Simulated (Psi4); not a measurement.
**Field calculation of AlHBr**

AlHBr, multiplicity 2, SMILES [AlH][Br], computed with revPBE/aug-cc-pV(T+d)Z, UKS, sfX2C, in an applied electric field (Psi4 1.11).

The geometry comes from this level: PBE0-D4/def2-TZVP.

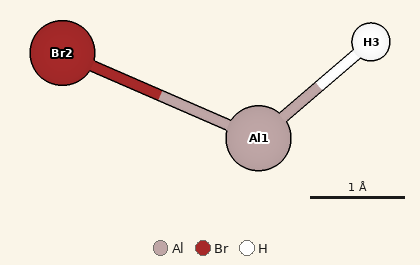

Figure 1. The structure as given in the input (ball-and-stick view, seen at a tilt; atoms are numbered from 1 in the order of the input). Sticks mark near contacts.

Input file (job.py)
```python
import psi4

psi4.set_memory('1600 MB')
psi4.set_num_threads(1)
psi4.set_output_file('output.dat', False)

with open('albrh.xyz') as f:
    atoms = ''.join(f.readlines()[2:])
geom = psi4.geometry('0 2\n' + atoms + 'symmetry c1\nno_reorient\nno_com')

psi4.set_options(dict(basis='aug-cc-pV(T+d)Z', reference='uks', perturb_h=True, perturb_with='dipole', perturb_dipole=[0.001, 0.0, 0.0], relativistic='x2c'))

E = psi4.energy('revpbe', molecule=geom)
print(f'total energy {E:.8f} hartree = {E * 27.211386:.5f} eV')
```

File albrh.xyz
```
3
AlBrH
Al    -0.296700    -0.628000    -0.239100
Br     1.584500     0.008600     0.871100
H     -1.298900     0.554600    -0.645300
```

Machine: 1 thread of Intel Xeon @ 2.50GHz (Skylake/Cascade Lake), 64 GiB of memory available, shared host.

Command:
```bash
python job.py
```

Output
```
Psi4 1.11 release

Relativistic analytic gradients are not implemented yet, re-routing to finite differences.

   => Loading Basis Set <=

    Name: AUG-CC-PV(T+D)Z
    Role: ORBITAL
    Keyword: BASIS

         ---------------------------------------------------------
                                   SCF
                              UKS Reference
                        1 Threads,   1525 MiB Core
         ---------------------------------------------------------

  ==> Geometry <==

    Molecular point group: c1
    Full point group: C1

    Geometry (in Angstrom), charge = 0, multiplicity = 2:

       Center              X                  Y                   Z               Mass
    ------------   -----------------  -----------------  -----------------  -----------------
         AL          -0.296700000000    -0.628000000000    -0.239100000000    26.981538530000
         BR           1.584500000000     0.008600000000     0.871100000000    78.918337600000
         H           -1.298900000000     0.554600000000    -0.645300000000     1.007825032230

  Running in c1 symmetry.

  Rotational constants: A =      1.54693  B =      0.06383  C =      0.06130 [cm^-1]
  Rotational constants: A =  46375.80204  B =   1913.46529  C =   1837.64411 [MHz]
  Nuclear repulsion =  115.819174804141838

  Charge       = 0
  Multiplicity = 2
  Electrons    = 49
  Nalpha       = 25
  Nbeta        = 24

  ==> Algorithm <==

  SCF Algorithm Type is DF.
  DIIS enabled.
  MOM disabled.
  Fractional occupation disabled.
  Guess Type is SAD.
  Energy threshold   = 1.00e-06
  Density threshold  = 1.00e-06
  Integral threshold = 1.00e-12

  ==> Primary Basis <==

  Basis Set: AUG-CC-PV(T+D)Z
    Blend: AUG-CC-PV(T+D)Z
    Number of shells: 45
    Number of basis functions: 137
    Number of Cartesian functions: 159
    Spherical Harmonics?: true
    Max angular momentum: 3

  ==> DFT Potential <==

   => LibXC <=

    Version 7.1.2

   => Composite Functional: REVPBE <=

    revPBE GGA Exchange-Correlation Functional

    Deriv               =              1
    GGA                 =           TRUE
    Meta                =          FALSE

    Exchange Hybrid     =          FALSE
    MP2 Hybrid          =          FALSE

   => Exchange Functionals <=

    1.0000   XC_GGA_X_PBE_R

   => Correlation Functionals <=

    1.0000     XC_GGA_C_PBE

   => LibXC Density Thresholds  <==

    XC_GGA_C_PBE:  1.00E-12
    XC_GGA_X_PBE_R:  1.00E-15

   => Molecular Quadrature <=

    Radial Scheme          =       TREUTLER
    Pruning Scheme         =           NONE
    Nuclear Scheme         =       TREUTLER

    Blocking Scheme        =         OCTREE
    BS radius alpha        =              1
    Pruning alpha          =              1
    Radial Points          =             75
    Spherical Points       =            302
    Total Points           =          67166
    Total Blocks           =            591
    Max Points             =            256
    Max Functions          =            137
    Weights Tolerance      =       1.00E-15

   => Loading Basis Set <=

    Name: (AUG-CC-PV(T+D)Z AUX)
    Role: JKFIT
    Keyword: DF_BASIS_SCF

   => Loading Basis Set <=

    Name: (AUG-CC-PV(T+D)Z AUX)
    Role: DECON
    Keyword: BASIS_RELATIVISTIC

  ==> Integral Setup <==

  DFHelper Memory: AOs need 0.067 GiB; user supplied 0.878 GiB.
  SCF_SUBTYPE=INCORE selected. In-core MEM_DF algorithm will be used.
  Using in-core AOs.

  ==> MemDFJK: Density-Fitted J/K Matrices <==

    J tasked:                   Yes
    K tasked:                    No
    wK tasked:                   No
    Memory [MiB]:               899
    Algorithm:                 Core
    Schwarz Cutoff:           1E-12
    Mask sparsity (%):       0.0320
    Fitting Condition:        1E-10

   => Auxiliary Basis Set <=

  Basis Set: (AUG-CC-PV(T+D)Z AUX)
    Blend: AUG-CC-PVTZ-JKFIT
    Number of shells: 114
    Number of basis functions: 440
    Number of Cartesian functions: 564
    Spherical Harmonics?: true
    Max angular momentum: 4

  Cached 100.0% of DFT collocation blocks in 0.240 [GiB].

 OEINTS: Using relativistic (X2C) overlap, kinetic, and potential integrals.
  Perturbing V by 0.001000 mu(x).

  perturb_with = DIPOLE         ------------------------------------------------------------
         Spin-Free X2C Integrals at the One-Electron Level (SFX2C-1e)
         ------------------------------------------------------------

  ==> X2C Options <==

    Computational Basis: AUG-CC-PV(T+D)Z
    X2C Basis: (AUG-CC-PV(T+D)Z AUX)
    The X2C Hamiltonian will be computed in the X2C Basis

    Perturbing V by 0.001000 mu(x).

    Comparing only 137 out of 232 elements of H_Dirac

    The 1-norm of |H_X2C - H_Dirac| is: 582.724516684447

    WARNING: The X2C and Dirac Hamiltonians have substatially different eigenvalues!
             This is probably caused by the recontraction of the basis set.

  Minimum eigenvalue in the overlap matrix is 4.0454529266E-04.
  Reciprocal condition number of the overlap matrix is 6.5597342389E-05.
    Using symmetric orthogonalization.

  ==> Pre-Iterations <==

  SCF Guess: Superposition of Atomic Densities via on-the-fly atomic UHF (no occupation information).

   -------------------------
    Irrep   Nso     Nmo
   -------------------------
     A        137     137
   -------------------------
    Total     137     137
   -------------------------

  ==> Iterations <==

                           Total Energy        Delta E     RMS |[F,P]|

   @DF-UKS iter SAD: -2840.31249636124539   -2.84031e+03   0.00000e+00
   @DF-UKS iter   1: -2841.63472126909164   -1.32222e+00   1.04521e-02 DIIS/ADIIS
   @DF-UKS iter   2: -2840.80569983996202    8.29021e-01   1.36393e-02 DIIS/ADIIS
   @DF-UKS iter   3: -2841.96063799330523   -1.15494e+00   2.55379e-03 DIIS/ADIIS
   @DF-UKS iter   4: -2842.06550729416040   -1.04869e-01   9.30809e-04 DIIS/ADIIS
   @DF-UKS iter   5: -2842.07408519248338   -8.57790e-03   3.59456e-04 DIIS/ADIIS
   @DF-UKS iter   6: -2842.07557186879376   -1.48668e-03   4.27634e-05 DIIS
   @DF-UKS iter   7: -2842.07560023231781   -2.83635e-05   1.76448e-05 DIIS
   @DF-UKS iter   8: -2842.07560570459191   -5.47227e-06   4.33877e-06 DIIS
   @DF-UKS iter   9: -2842.07560602120793   -3.16616e-07   1.29504e-06 DIIS
   @DF-UKS iter  10: -2842.07560604107493   -1.98670e-08   4.67356e-07 DIIS
  Energy and wave function converged.

  ==> Post-Iterations <==

   Electrons on quadrature grid:
      Nalpha   =   24.9999985483 ; deviation = -1.452e-06
      Nbeta    =   23.9999993901 ; deviation = -6.099e-07
      Ntotal   =   48.9999979383 ; deviation = -2.062e-06

   @Spin Contamination Metric:   2.735729655E-03
   @S^2 Expected:                7.500000000E-01
   @S^2 Observed:                7.527357297E-01
   @S   Expected:                5.000000000E-01
   @S   Observed:                5.000000000E-01

    Orbital Energies [Eh]
    ---------------------

    Alpha Occupied:

       1A   -487.555507     2A    -63.499782     3A    -56.449977
       4A    -56.448923     5A    -56.448549     6A    -55.585620
       7A     -8.664708     8A     -6.365947     9A     -6.361895
      10A     -6.360677    11A     -3.995129    12A     -2.580275
      13A     -2.576208    14A     -2.572642    15A     -2.438230
      16A     -2.437229    17A     -2.436351    18A     -2.433270
      19A     -2.433220    20A     -0.721235    21A     -0.382548
      22A     -0.307170    23A     -0.278198    24A     -0.274278
      25A     -0.186993

    Alpha Virtual:

      26A     -0.102950    27A     -0.033802    28A     -0.009896
      29A      0.004507    30A      0.012149    31A      0.013422
      32A      0.020805    33A      0.031957    34A      0.037966
      35A      0.048017    36A      0.054861    37A      0.056181
      38A      0.068483    39A      0.070391    40A      0.091197
      41A      0.109930    42A      0.113365    43A      0.153112
      44A      0.156908    45A      0.166415    46A      0.167338
      47A      0.170942    48A      0.173331    49A      0.177083
      50A      0.197875    51A      0.209332    52A      0.234940
      53A      0.236386    54A      0.258353    55A      0.271975
      56A      0.278333    57A      0.293775    58A      0.304757
      59A      0.332246    60A      0.340595    61A      0.344575
      62A      0.351166    63A      0.374245    64A      0.396529
      65A      0.410315    66A      0.454131    67A      0.454561
      68A      0.479193    69A      0.521852    70A      0.550721
      71A      0.572437    72A      0.589976    73A      0.601746
      74A      0.606335    75A      0.622950    76A      0.691857
      77A      0.717878    78A      0.735303    79A      0.742922
      80A      0.756900    81A      0.770571    82A      0.781968
      83A      0.786820    84A      0.795533    85A      0.807635
      86A      0.809473    87A      0.824164    88A      0.839468
      89A      0.871535    90A      0.914985    91A      0.934116
      92A      0.964663    93A      0.982043    94A      1.012519
      95A      1.045585    96A      1.051568    97A      1.086451
      98A      1.115635    99A      1.186268   100A      1.278139
     101A      1.313327   102A      1.423509   103A      1.554055
     104A      1.773432   105A      1.789682   106A      1.898050
     107A      1.932144   108A      1.935011   109A      1.952059
     110A      1.964079   111A      1.984284   112A      2.018156
     113A      2.036475   114A      2.052456   115A      2.061420
     116A      2.069325   117A      2.139020   118A      2.182097
     119A      2.222319   120A      2.257841   121A      2.489301
     122A      2.743851   123A      2.877836   124A      3.103368
     125A      3.143840   126A      3.178012   127A      3.389133
     128A      3.579249   129A      3.611523   130A      3.629007
     131A      3.684374   132A      3.781830   133A      3.854522
     134A      3.926139   135A      3.946506   136A      4.016805
     137A      4.632304

    Beta Occupied:

       1A   -487.555308     2A    -63.499677     3A    -56.449652
       4A    -56.448856     5A    -56.448372     6A    -55.583786
       7A     -8.664435     8A     -6.365443     9A     -6.361780
      10A     -6.360377    11A     -3.992444    12A     -2.577907
      13A     -2.572572    14A     -2.569379    15A     -2.437659
      16A     -2.436810    17A     -2.435739    18A     -2.433047
      19A     -2.432972    20A     -0.718598    21A     -0.370393
      22A     -0.297179    23A     -0.276966    24A     -0.269404

    Beta Virtual:

      25A     -0.127605    26A     -0.079195    27A     -0.023652
      28A      0.000302    29A      0.012733    30A      0.018146
      31A      0.028251    32A      0.032109    33A      0.043861
      34A      0.044333    35A      0.056208    36A      0.060749
      37A      0.067933    38A      0.072333    39A      0.077525
      40A      0.097232    41A      0.115720    42A      0.130240
      43A      0.160749    44A      0.163165    45A      0.172303
      46A      0.176817    47A      0.181975    48A      0.193829
      49A      0.195471    50A      0.218882    51A      0.235400
      52A      0.254310    53A      0.255507    54A      0.268979
      55A      0.284560    56A      0.287693    57A      0.310726
      58A      0.315785    59A      0.340472    60A      0.350835
      61A      0.351165    62A      0.363885    63A      0.381687
      64A      0.412101    65A      0.424444    66A      0.459974
      67A      0.463543    68A      0.489058    69A      0.527562
      70A      0.556598    71A      0.575047    72A      0.594910
      73A      0.608123    74A      0.615995    75A      0.630657
      76A      0.713172    77A      0.743717    78A      0.753454
      79A      0.764330    80A      0.768821    81A      0.787157
      82A      0.794287    83A      0.800362    84A      0.817522
      85A      0.819900    86A      0.825917    87A      0.843911
      88A      0.854594    89A      0.886984    90A      0.937588
      91A      0.956266    92A      0.985468    93A      1.007424
      94A      1.034903    95A      1.059256    96A      1.066892
      97A      1.114840    98A      1.130994    99A      1.199633
     100A      1.289595   101A      1.331391   102A      1.451116
     103A      1.573218   104A      1.774518   105A      1.793477
     106A      1.901788   107A      1.934272   108A      1.936859
     109A      1.954688   110A      1.966927   111A      1.987656
     112A      2.029079   113A      2.039479   114A      2.055854
     115A      2.065768   116A      2.074900   117A      2.143439
     118A      2.190357   119A      2.234056   120A      2.267084
     121A      2.498854   122A      2.758744   123A      2.890583
     124A      3.116260   125A      3.156757   126A      3.183255
     127A      3.394193   128A      3.593561   129A      3.634783
     130A      3.651806   131A      3.705309   132A      3.800738
     133A      3.874845   134A      3.954625   135A      3.959395
     136A      4.044602   137A      4.658400

    Final Occupation by Irrep:
              A
    DOCC [    24 ]
    SOCC [     1 ]
    NA   [    25 ]
    NB   [    24 ]

  @DF-UKS Final Energy: -2842.07560604107493

   => Energetics <=

    Nuclear Repulsion Energy =            115.8191748041418379
    One-Electron Energy =               -4178.9727421984807734
    Two-Electron Energy =                1331.3400439655558785
    DFT Exchange-Correlation Energy =    -110.2620826122922466
    Empirical Dispersion Energy =           0.0000000000000000
    VV10 Nonlocal Energy =                  0.0000000000000000
    Total Energy =                      -2842.0756060410749342

  UHF NO Occupations:
  HONO-2 :   23  A 1.9997318
  HONO-1 :   24  A 1.9990660
  HONO-0 :   25  A 1.0000000
  LUNO+0 :   26  A 0.0009340
  LUNO+1 :   27  A 0.0002682
  LUNO+2 :   28  A 0.0001459
  LUNO+3 :   29  A 0.0000128

Computation Completed

Properties will be evaluated at   0.000000,   0.000000,   0.000000 [a0]

Properties computed using the SCF density matrix

 Multipole Moments:

 ------------------------------------------------------------------------------------
     Multipole            Electronic (a.u.)      Nuclear  (a.u.)        Total (a.u.)
 ------------------------------------------------------------------------------------

 L = 1.  Multiply by 2.5417464519 to convert [e a0] to [Debye]
 Dipole X            :        -95.5233027           95.0560587           -0.4672440
 Dipole Y            :         13.5406453          -13.8108744           -0.2702291
 Dipole Z            :        -50.7814806           50.5216390           -0.2598416
 Magnitude           :                                                    0.5990479

 ------------------------------------------------------------------------------------

	total time  =         14 seconds =       0.23 minutes
```

Results in brief

```csv
quantity,value
outcome,converged
total energy,−2842.075606 hartree
basis functions,137
⟨S²⟩,0.753
dipole moment,1.52 D
wall time,16 s
peak memory,0.9 GiB
```
